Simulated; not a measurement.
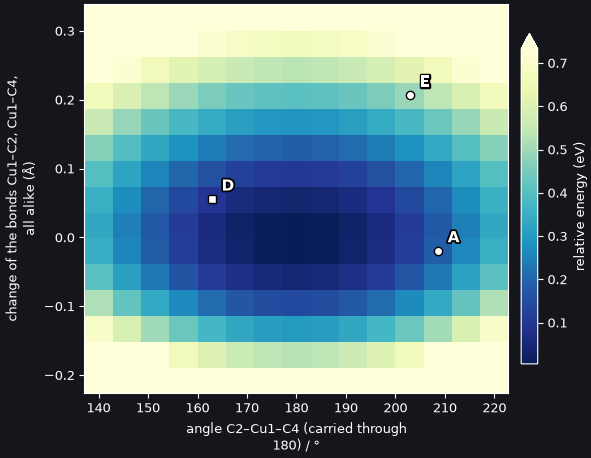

Cu(CO)Me (C₂H₃CuO). First axis: angle C2–Cu1–C4 (carried through 180). Second axis: change of the bonds Cu1–C2, Cu1–C4, all alike. Nothing is relaxed (all other coordinates rigid). Grid: 15 × 15 points. Points are written as (first, second). All energies are given in eV relative to the relaxed molecule at the same level. Theory: RKS PBE0-D4/def2-SVP.

Drawn: one coloured cell a grid point, one colour for all values above the top of the scale, lettered points.

### Is E the lowest point of the computed grid?

No. E lies 0.49 eV above the lowest grid point, which is at (180.0°, 0.019 Å).

### Rank the lettered points by energy, lowest first.

D (0.10 eV), A (0.18 eV), E (0.49 eV).

Timing: the run behind this (7 atoms in its input) took 25 min of wall time on one thread of Arm Neoverse N1. The host was shared, so the time is rough. The program was a development build.
